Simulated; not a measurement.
# Simulated STM of Cr monolayer on Rh(100), started ferromagnetic, part 2 of 4

Aim: Tersoff-Hamann images and vacuum spectra of Cr monolayer on Rh(100), started ferromagnetic.

Plane-wave DFT, PBE, built-in PAW (the session's first sound run).

So far, work function, upper face (eV): step 2 (relaxing the slab) 3.98.

In doubt: warnings of the run leave room for a lower electronic state, so energies may not be the lowest and differences between runs may mislead.

### Step 3. Images and spectra

This step: plane-wave DFT, PBE, built-in PAW; Tersoff-Hamann images.

In the Tersoff-Hamann model the current follows the density of the states between the Fermi level and the bias, at the tip's place. That density is a faint tail, so the mesh is dense, empty bands are added and converged tightly, and narrow windows give the spectrum.

Contents of input.yaml:

```yaml
crystal:
  lattice:
    - [3.8, 0.0, 0.0]
    - [0.0, 3.8, 0.0]
    - [0.0, 0.0, 24.575915493]
  atoms:
    - { symbol: Rh, position: [0.0, 0.0, 0.3458670747] }
    - { symbol: Rh, position: [0.5, 0.5, 0.3458670747] }
    - { symbol: Rh, position: [0.0, 0.5, 0.4231785385] }
    - { symbol: Rh, position: [0.5, 0.0, 0.4231785385] }
    - { symbol: Rh, position: [0.0, 0.0, 0.5004724085] }
    - { symbol: Rh, position: [0.5, 0.5, 0.5004724085] }
    - { symbol: Rh, position: [0.0, 0.5, 0.583591641] }
    - { symbol: Rh, position: [0.5, 0.0, 0.583591641] }
    - { symbol: Cr, position: [0.0, 0.0, 0.6520519467], spin: 3.0 }
    - { symbol: Cr, position: [0.5, 0.5, 0.6520519467], spin: 3.0 }
magnetization:
  spin_polarized: true
kpoints:
  mp_grid: { grid: [16, 16, 1] }
hamiltonian:
  xc: pbe
scf:
  occupations: { method: fermi_dirac, width: 0.05 }
  convergence: { dr2_threshold: 1.0e-09 }
  n_extra_bands: 22
efield:
  axis: 3
  dipole_correction: true
  ramp_position: 0.97
  ramp_width: 0.06
output:
  band_densities:
    - { e_range: [-0.1, 0] }
    - { e_range: [-0.5, 0] }
    - { e_range: [-1.0, 0] }
    - { e_range: [0, 0.1] }
    - { e_range: [0, 0.5] }
    - { e_range: [0, 1.0] }
    - { e_range: [-2.0, -1.8] }
    - { e_range: [-1.8, -1.6] }
    - { e_range: [-1.6, -1.4] }
    - { e_range: [-1.4, -1.2] }
    - { e_range: [-1.2, -1.0] }
    - { e_range: [-1.0, -0.8] }
    - { e_range: [-0.8, -0.6] }
    - { e_range: [-0.6, -0.4] }
    - { e_range: [-0.4, -0.2] }
    - { e_range: [-0.2, 0.0] }
    - { e_range: [0.0, 0.2] }
    - { e_range: [0.2, 0.4] }
    - { e_range: [0.4, 0.6] }
    - { e_range: [0.6, 0.8] }
    - { e_range: [0.8, 1.0] }
    - { e_range: [1.0, 1.2] }
    - { e_range: [1.2, 1.4] }
    - { e_range: [1.4, 1.6] }
    - { e_range: [1.6, 1.8] }
    - { e_range: [1.8, 2.0] }
  band_residual_tolerance: 0.0001
  dos: { projected: true, e_range: [-5, 4] }
  write_potential: true
  write_density: true
  volumetric_format: npy
```

Run with:

```console
$ dft run input.yaml --threads 4 --pin off --max-ram 12288MiB --backend cpu --events-out ev --progress --plain --runs-dir out
```

Numbers of over 12 decimals in the logs are rounded to 6 here.

What it wrote:

```text
[...]
Crystal: 10 atoms, lattice volume = 354.876 Å³
Basis set: ecut = 420 eV, 6923 PW (Γ)
Bands: 104, of which v1, the nominal top of the filled ones, is band 82 counted from 1 (81 counted from 0)
Symmetry: 16 space group operations
k-points: 45 of 256
[...]
Starting moments: Σ|m| = 6 μB on 2 of 10 sites
[...]
SCF iter   1: F=—  HF=-57980.466717 eV  |F-HF|=—  |Δ(HF+E_count)|=         —  Δρ=6.44e-2 (↑6.44e-2 ↓3.33e-2)  dr2=2.98e1  dr2_m=3.65e0  M=2.779 μB ∫|m|=3.155 μB  β_m=0.56  ethr=3.10e-3  p=-0.000 e·Å  D=-2.59e-7 V/Å  ΔV_dip=0.00 eV  dr2_dipole=5.47e-2  V_vac-E_F(+/−)=5.81/5.81 eV  ⟨swp⟩=7.7  Hψ=40095  notcnv=0  defer=101
[...]
SCF iter  26: F=-57973.511865 eV  HF=-57973.511865 eV  |F-HF|=5.75e-10  |Δ(HF+E_count)|=    0.00e0  Δρ=1.13e-7 (↑1.13e-7 ↓8.30e-8)  dr2=7.00e-11  dr2_m=2.57e-11  M=6.380 μB ∫|m|=7.530 μB  ethr=1.00e-12  p=0.088 e·Å  D=4.47e-2 V/Å  ΔV_dip=-1.10 eV  dr2_dipole=1.42e-11  V_vac-E_F(+/−)=3.92/5.02 eV  ⟨swp⟩=2.7  Hψ=23896  notcnv=0
SCF 1 converged in 26 iterations: F = -57973.511865 eV  dr2 = 7.00e-11
[...]
at 3 of the mixer's solves, the last at iteration 9, it left a direction of its history that read negative out of its fit and stepped the other way along it
[...]
NSCF: frozen V_eff on 43 k-points
efield: sawtooth ramp at fractional position 0.9700 (kept from the solve that this one continues, or follows in the run), width 0.0600; the density the first Hamiltonian is built on has a dipole p = 0.088 e·Å; the dipole correction subtracts the counter field D = 4.47e-2 V/Å, which shifts the + side's vacuum level by -1.10 eV against the − side's; the planar-averaged density in the ramp window peaks in size at 2.7e-6 e/Å³
SCF converged after 26 iterations
Magnetization: 6.3798 μB (85.1899 up, 78.8101 down)
Absolute magnetization: 7.5170 μB (∫|ρ↑−ρ↓|, with the PAW one-centre terms)
[...]
Per-site moments (μB) at R_I (Å): [(-0.045562, 1.108390), (-0.045562, 1.108390), (-0.034857, 1.108264), (-0.034857, 1.108264), (-0.040420, 1.108264), (-0.040420, 1.108264), (-0.095462, 1.046866), (-0.095462, 1.046866), (2.813927, 1.046866), (2.813927, 1.046866)]
Free energy (F): -57973.511865 eV
[...]
Internal energy: -57973.402159 eV  (E = F + TS)
E sigma→0 (E₀):  -57973.457012 eV
Entropy (-TS):   -0.109706 eV (-10.971 meV/atom)
Fermi energy:    5.528100 eV
Dipole field:    D = 0.044662 V/Å  (p = 0.087589 e·Å, saw-weighted, corrected)
Work function:   Φ+ = 3.9187 eV   Φ− = 5.0163 eV
[...]
--- Band table (eV; the first three rows and the last of 90) ---
  k-point 0 ↑: bands = [... 78 lower, 5.5935, 5.5935, 5.6128, 5.6889, 5.6889, 5.7775, 5.8554, 6.0537, ... 18 higher]
  k-point 1 ↑: bands = [... 78 lower, 5.4145, 5.5473, 5.5515, 5.6861, 5.6955, 5.7558, 5.8401, 5.9609, ... 18 higher]
  k-point 2 ↑: bands = [... 78 lower, 5.4091, 5.4326, 5.5046, 5.5468, 5.6782, 5.6788, 5.6910, 5.7985, ... 18 higher]
  k-point 44 ↓: bands = [... 78 lower, 5.8053, 5.8053, 5.8074, 5.8074, 5.8890, 5.8890, 6.4626, 6.4626, ... 18 higher]
--- Band densities, each state counted as filled ---
  window                                       electrons  max residual (eV)  cut levels
  e_range: [-0.1, 0]                 0.554688 + 0.375000             2.4e-6           0
  e_range: [-0.5, 0]                 3.765625 + 2.855469             2.4e-6           0
  e_range: [-1, 0]                   8.625000 + 6.453125             2.4e-6           0
  e_range: [0, 0.1]                  0.777344 + 0.781250             2.6e-6           0
  e_range: [0, 0.5]                  4.566406 + 4.476562             1.3e-5           0
  e_range: [0, 1]                    7.941406 + 8.011719             4.6e-5           0
  e_range: [-2, -1.8]                1.757812 + 1.519531             1.9e-6           0
  e_range: [-1.8, -1.6]              1.953125 + 1.296875             2.1e-6           0
  e_range: [-1.6, -1.4]              1.871094 + 1.390625             2.1e-6           0
  e_range: [-1.4, -1.2]              1.550781 + 1.300781             2.0e-6           0
  e_range: [-1.2, -1]                1.554688 + 0.945312             2.0e-6           0
  e_range: [-1, -0.8]                1.953125 + 1.578125             2.1e-6           0
  e_range: [-0.8, -0.6]              1.824219 + 1.277344             2.0e-6           0
  e_range: [-0.6, -0.4]              2.054688 + 1.496094             2.0e-6           0
  e_range: [-0.4, -0.2]              1.519531 + 1.117188             2.1e-6           0
  e_range: [-0.2, 0]                 1.273438 + 0.984375             2.4e-6           0
  e_range: [0, 0.2]                  1.652344 + 1.605469             3.6e-6           0
  e_range: [0.2, 0.4]                1.953125 + 1.839844             8.9e-6           0
  e_range: [0.4, 0.6]                1.847656 + 2.136719             4.3e-5           0
  e_range: [0.6, 0.8]                1.906250 + 1.507812             4.4e-5           0
  e_range: [0.8, 1]                  0.582031 + 0.921875             4.6e-5           0
  e_range: [1, 1.2]                  0.285156 + 0.886719             4.1e-5           0
  e_range: [1.2, 1.4]                0.453125 + 0.679688             2.4e-5           0
  e_range: [1.4, 1.6]                0.191406 + 0.691406             3.7e-5           0
  e_range: [1.6, 1.8]                0.460938 + 0.722656             8.4e-6           0
  e_range: [1.8, 2]                  0.218750 + 0.484375             6.4e-6           0
```

The job ended after 7.7 min (4 threads of Arm Neoverse V1, shared host; peak memory 3.4 GiB).

This step gave:

```
energy at zero smearing        : -57973.4570 eV
total moment                   : 6.380 μB
work function, upper face      : 3.919 eV
work function, lower face      : 5.016 eV
dipole along the normal        : 0.08759 e·Å
decay constant at -0.1 V       : 1.060 Å⁻¹
decay constant at -0.5 V       : 1.133 Å⁻¹
decay constant at -1 V         : 1.156 Å⁻¹
decay constant at +0.1 V       : 1.104 Å⁻¹
decay constant at +0.5 V       : 1.092 Å⁻¹
decay constant at +1 V         : 0.9701 Å⁻¹
step between the vacuum levels : -1.098 eV
```

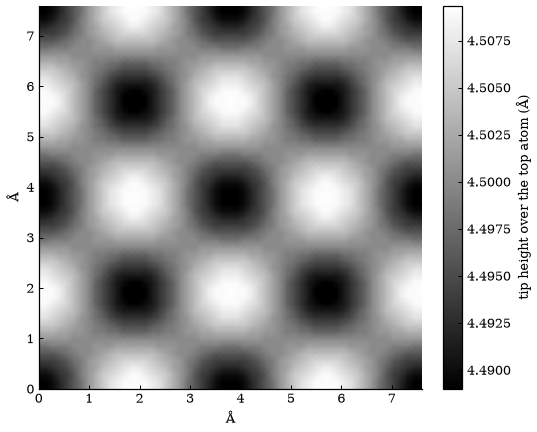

Tip height over the top atom over a1 and a2. Constant current at the density 2.134e-05 e/Å^3, sample bias +0.5 V. The cell is repeated, with its origin at the lower left corner.

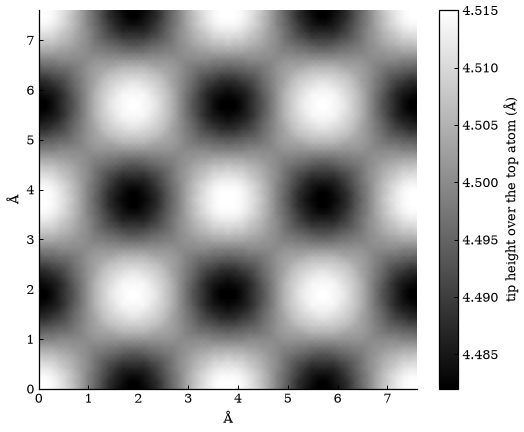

Tip height over the top atom over a1 and a2. Constant current at the density 1.095e-06 e/Å^3, sample bias -0.1 V. The cell is repeated, with its origin at the lower left corner.

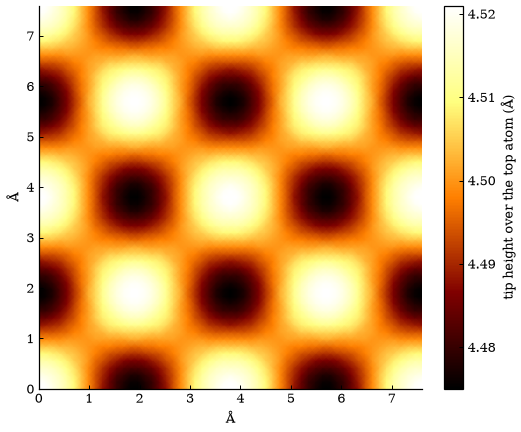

Tip height over the top atom over a1 and a2. Constant current at the density 1.194e-06 e/Å^3, sample bias -0.1 V, tip polarisation 0.4 along the up spin. The cell is repeated, with its origin at the lower left corner.

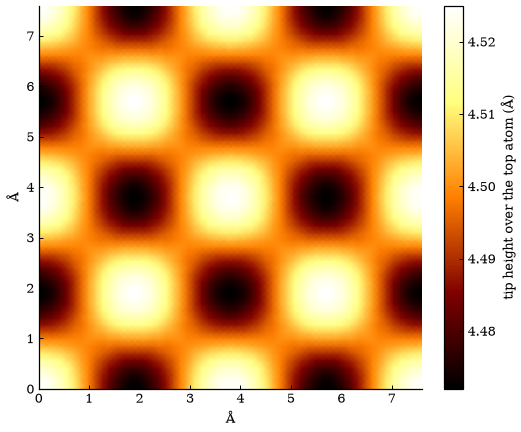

Tip height over the top atom over a1 and a2. Constant current at the density 1.463e-05 e/Å^3, sample bias -1 V. The cell is repeated, with its origin at the lower left corner.

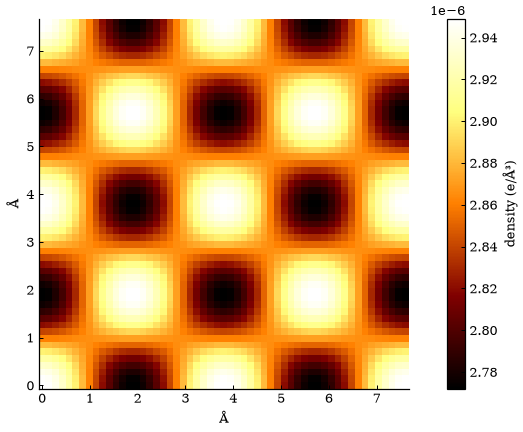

Density over a1 and a2. Constant height 4.5 Å over the top atom, sample bias +0.1 V, tip polarisation 0.4 along the up spin. The cell is repeated, with its origin at the lower left corner.

Table of local density of states 4 A over the top atom by energy, zero at the Fermi level; values in e/(Å³ eV):

```csv
energy (eV),mean over the cell,over the first top atom,over the second top atom,over Cr (atom 9),over Rh (atom 7)
-1.90,2.6e-5,2.5e-5,2.5e-5,2.5e-5,2.7e-5
-1.70,1.7e-5,1.8e-5,1.8e-5,1.8e-5,1.7e-5
-1.50,8.1e-5,8.0e-5,8.0e-5,8.0e-5,8.0e-5
-1.30,7.6e-5,7.6e-5,7.6e-5,7.6e-5,7.6e-5
-1.10,4.3e-5,4.3e-5,4.3e-5,4.3e-5,4.3e-5
-0.90,6.0e-5,6.4e-5,6.4e-5,6.4e-5,5.7e-5
-0.70,5.3e-5,5.8e-5,5.8e-5,5.8e-5,4.9e-5
-0.50,5.3e-5,6.0e-5,6.0e-5,6.0e-5,4.6e-5
-0.30,3.6e-5,4.1e-5,4.1e-5,4.1e-5,3.2e-5
-0.10,3.2e-5,3.4e-5,3.4e-5,3.4e-5,2.9e-5
-0.05,3.2e-5,3.4e-5,3.4e-5,3.4e-5,3.0e-5
0.05,9.6e-5,9.7e-5,9.7e-5,9.7e-5,9.4e-5
0.10,1.1e-4,1.1e-4,1.1e-4,1.1e-4,1.1e-4
0.30,1.3e-4,1.3e-4,1.3e-4,1.3e-4,1.4e-4
0.50,3.0e-4,2.9e-4,2.9e-4,2.9e-4,3.0e-4
0.70,4.0e-4,4.0e-4,4.0e-4,4.0e-4,4.0e-4
0.90,2.4e-4,2.4e-4,2.4e-4,2.4e-4,2.4e-4
1.10,7.9e-5,7.8e-5,7.8e-5,7.8e-5,7.8e-5
1.30,2.7e-4,2.7e-4,2.7e-4,2.7e-4,2.6e-4
1.50,9.2e-5,9.5e-5,9.5e-5,9.5e-5,8.7e-5
1.70,5.1e-4,5.3e-4,5.3e-4,5.3e-4,4.9e-4
1.90,1.8e-4,2.0e-4,2.0e-4,2.0e-4,1.7e-4
```

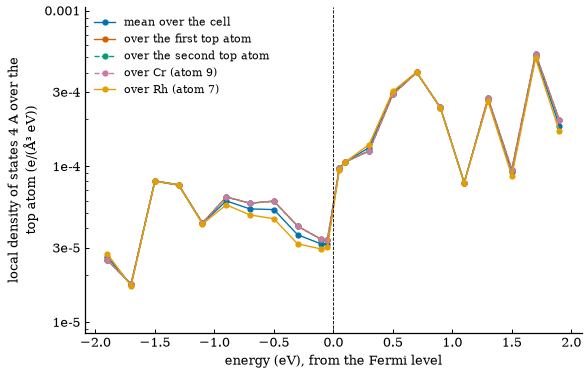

Local density of states 4 A over the top atom against energy.

The spin polarisation of the vacuum states at 4 A by energy, zero at the Fermi level:

```csv
energy (eV),mean over the cell,over the first top atom,over the second top atom,over Cr (atom 9),over Rh (atom 7)
-1.90,0.934,0.932,0.932,0.932,0.935
-1.70,0.615,0.624,0.624,0.624,0.601
-1.50,0.967,0.968,0.968,0.968,0.966
-1.30,0.953,0.952,0.952,0.952,0.953
-1.10,0.887,0.889,0.889,0.889,0.884
-0.90,0.842,0.854,0.854,0.854,0.830
-0.70,0.873,0.888,0.887,0.888,0.855
-0.50,0.714,0.752,0.752,0.752,0.665
-0.30,0.321,0.410,0.409,0.410,0.211
-0.10,0.260,0.327,0.326,0.327,0.183
-0.05,0.235,0.285,0.285,0.285,0.176
0.05,-0.233,-0.166,-0.167,-0.166,-0.304
0.10,-0.313,-0.246,-0.247,-0.246,-0.381
0.30,-0.548,-0.488,-0.489,-0.488,-0.601
0.50,-0.761,-0.746,-0.746,-0.746,-0.775
0.70,-0.765,-0.755,-0.755,-0.755,-0.777
0.90,-0.443,-0.428,-0.428,-0.428,-0.460
1.10,-0.596,-0.580,-0.580,-0.580,-0.612
1.30,0.658,0.662,0.662,0.662,0.657
1.50,-0.524,-0.527,-0.527,-0.527,-0.517
1.70,0.429,0.413,0.413,0.413,0.443
1.90,-0.364,-0.371,-0.371,-0.371,-0.359
```

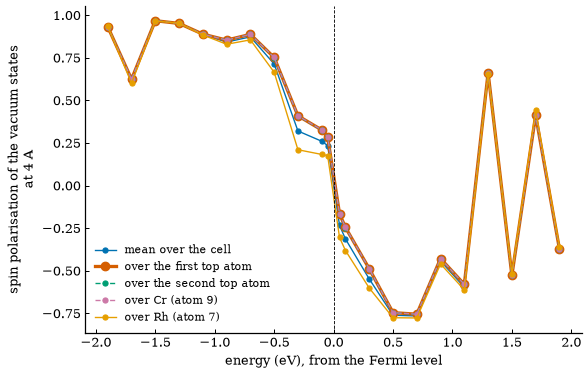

Spin polarisation of the vacuum states at 4 A, plotted against energy.

States from 0 to 0.1 eV. Planar mean of the window's density against height over the top atom:

```csv
height over the top atom (Å),planar mean of the window's density (e/Å³)
1.50,0.00166
1.75,0.00107
2.00,6.6e-4
2.25,4.0e-4
2.50,2.4e-4
2.75,1.4e-4
3.00,8.4e-5
3.25,4.9e-5
3.50,2.9e-5
3.75,1.7e-5
4.00,9.6e-6
4.25,5.5e-6
4.50,3.1e-6
4.75,1.8e-6
5.00,1.0e-6
5.25,5.8e-7
5.50,3.3e-7
5.75,1.9e-7
6.00,1.1e-7
6.25,6.1e-8
6.50,3.5e-8
6.75,2.0e-8
7.00,1.1e-8
```

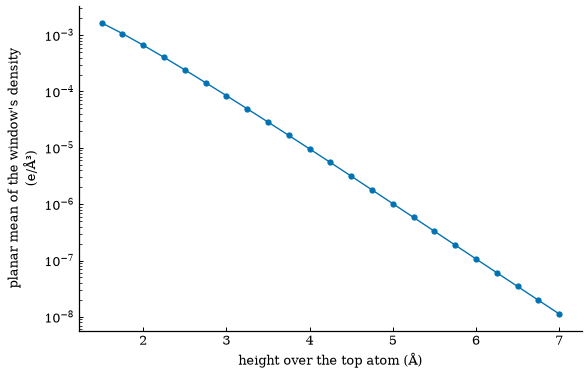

Planar mean of the window's density, plotted against height over the top atom.

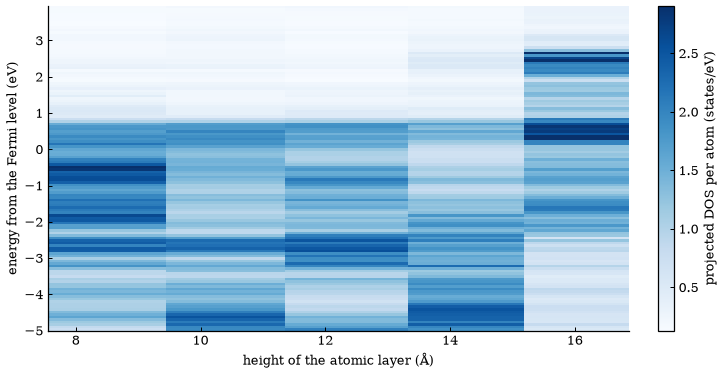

Projected DOS per atom over height of the atomic layer and energy from the Fermi level. Layers: Rh2 Rh2 Rh2 Rh2 Cr2 from below.

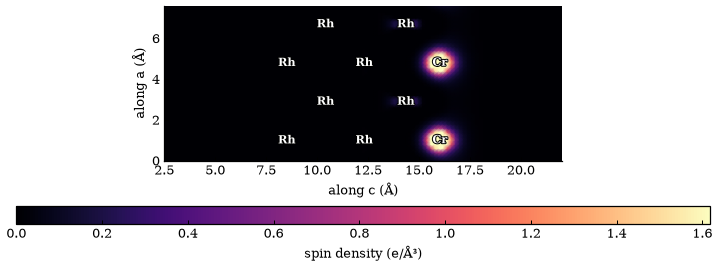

Spin density in the ca plane at fractional y = 0.000, with atoms of Rh and Cr within 0.2 Å of it. The map starts off the cell's origin, so that atoms lie inside it. The far vacuum is left out of the map.

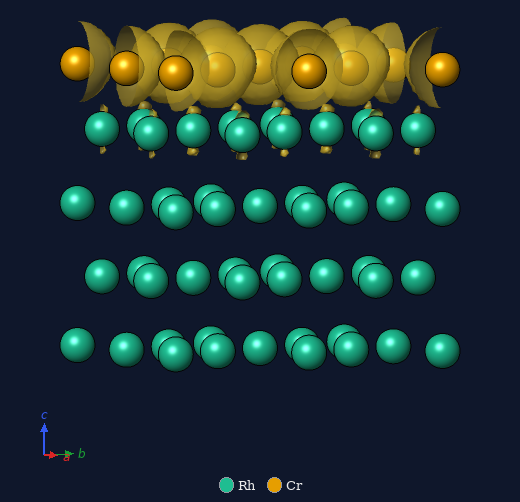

Surface of spin density = 0.14 e/Å³, which holds about 70 % of the integral of its size. 2×2×1 cells are drawn.

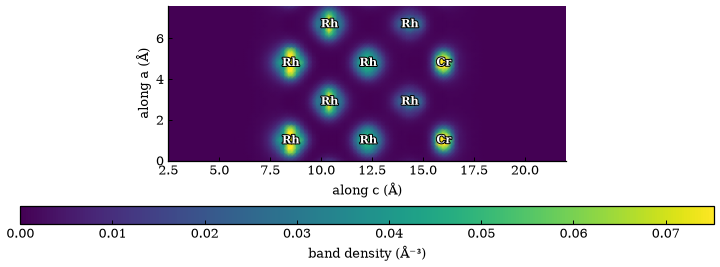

Band density in the ca plane at fractional y = 0.000, with atoms of Rh and Cr within 0.2 Å of it. The map starts off the cell's origin, so that atoms lie inside it. The far vacuum is left out of the map.

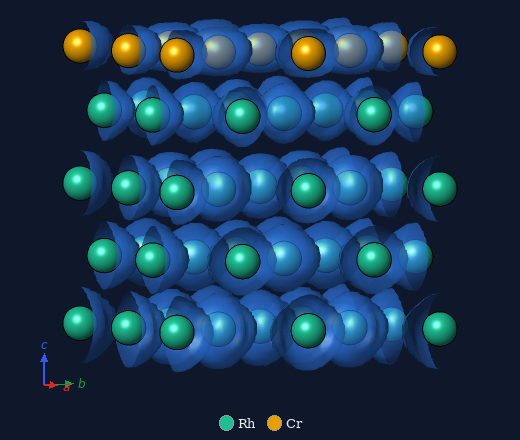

Surface of band density = 0.0084 Å⁻³, which holds about 70 % of the integral of its size. 2×2×1 cells are drawn.

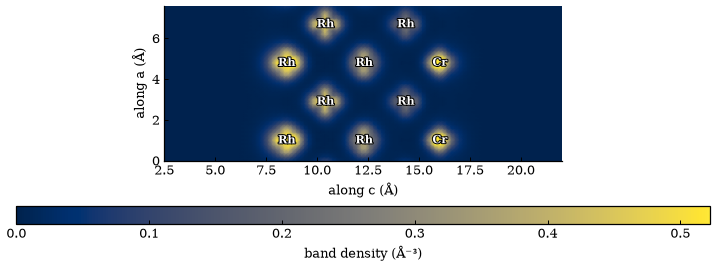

Band density in the ca plane at fractional y = 0.000, with atoms of Rh and Cr within 0.2 Å of it. The map starts off the cell's origin, so that atoms lie inside it. The far vacuum is left out of the map.

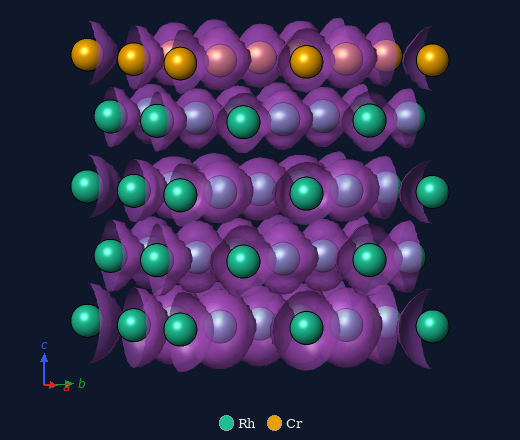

Surface of band density = 0.056 Å⁻³, which holds about 70 % of the integral of its size. 2×2×1 cells are drawn.

By hand: a state at energy E under a flat barrier decays with κ = 0.512 √(barrier in eV) Å⁻¹. For the window at +0.1 V the mean barrier is 3.92 − (+0.05) = 3.87 eV, so κ = 1.01 Å⁻¹ for states at the zone centre; the fit gives 1.10 Å⁻¹. It is larger, as for states with momentum along the surface, which decay faster.

Over the biases and setpoints the corrugation runs from 0.0078 to 0.24 Å.

(Part 2 of 4 ends here.)

[Logs are printed without paths, hosts, clocks, repeated set-up lines and the standing remarks that a program may print on its own settings, such as how far it seeks lower states.]

[Hosts, paths, dates, database ids (printed as entryN), source tags and the programs' standing remarks are cut or masked in the printed files.]
